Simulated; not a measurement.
# Bands of ZrS₂ along high-symmetry lines

A single layer of ZrS₂ with a hexagonal cell, 2.9 Å from its lowest to its highest nuclei, a = 3.613 Å in the plane. The plot shows bands computed with LDA (a plane-wave cutoff of 420 eV and 6 × 6 × 1 k-points). Dots are the computed points. Zero is the top of the valence band.

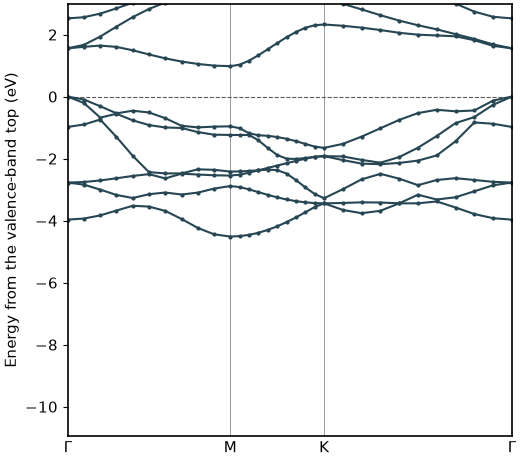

On the lines shown, the highest filled state is at Γ, the lowest empty one at M. That makes an indirect gap of 0.98 eV. Vertical transitions start at 1.56 eV, at Γ. The uppermost set of filled bands, six in number, spans 4.5 eV on these lines. LDA as a rule gives too small a gap, so the measured one is probably larger.

Cost of the run (SCF and bands, LDA, ZrS2, 3 atoms, k-mesh 6×6×1, cutoff 420 eV): 1.3 s of wall time on 8 threads of Arm Neoverse V1, shared host.
